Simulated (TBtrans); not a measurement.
# Transmission: Nb chain with one bond drawn out by 0.3 Å

The transmission of a Nb chain with one bond drawn out by 0.3 Å, at zero bias (LDA in SIESTA and TBtrans, SZP basis). The grey steps count the channels that the perfect lead has open at each energy, the most that could pass. The atoms stand where they were built, without relaxation. Both spins are treated alike.

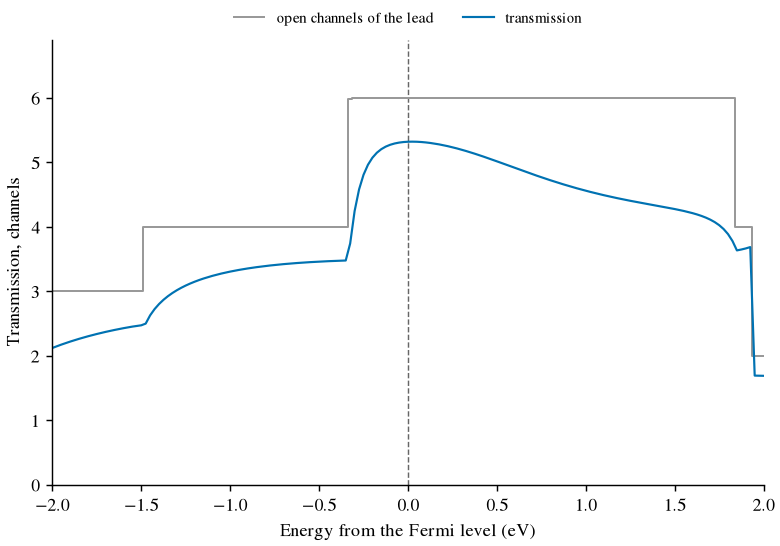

At the Fermi level the lead offers six channels for each spin, of which 5.32 get through. That makes a conductance of 5.32 G₀ (G₀ = 2e²/h). The leads are straight, evenly spaced chains, which a free chain of such atoms needn't be.

Values given without a source come from calculations.

Measured cost: 2.2 s on 2 MPI ranks of Arm Neoverse V2, shared host (TBtrans, transmission, LDA, Nb, 12 atoms, k-mesh 1×1×2, basis SZP, transverse mesh 1×1). The earlier runs whose files it reads are not counted.
